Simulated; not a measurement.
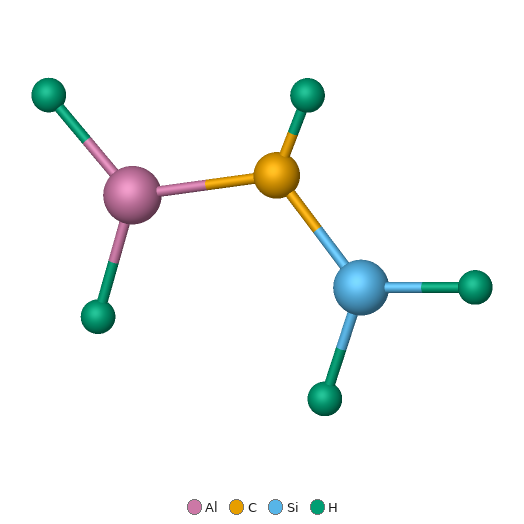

The computed structure is the end point of a PBE0-D4/def2-TZVP optimisation. No frequency run is at hand to confirm it as a minimum. Properties computed with RKS PBE0-D4/def2-TZVPP.

What does the calculation give?

The species is CH5AlSi.
- HOMO energy (Kohn–Sham orbital): −7.10 eV
- LUMO energy (Kohn–Sham orbital): −1.94 eV
- HOMO–LUMO gap: 5.16 eV
- dispersion correction: −13.3 kJ/mol

Timing: the PBE0-D4/def2-TZVPP run behind this (8 atoms in its input) took 2.3 s of wall time on 2 threads of Arm Neoverse V2. The host was shared, and the program was a development build.
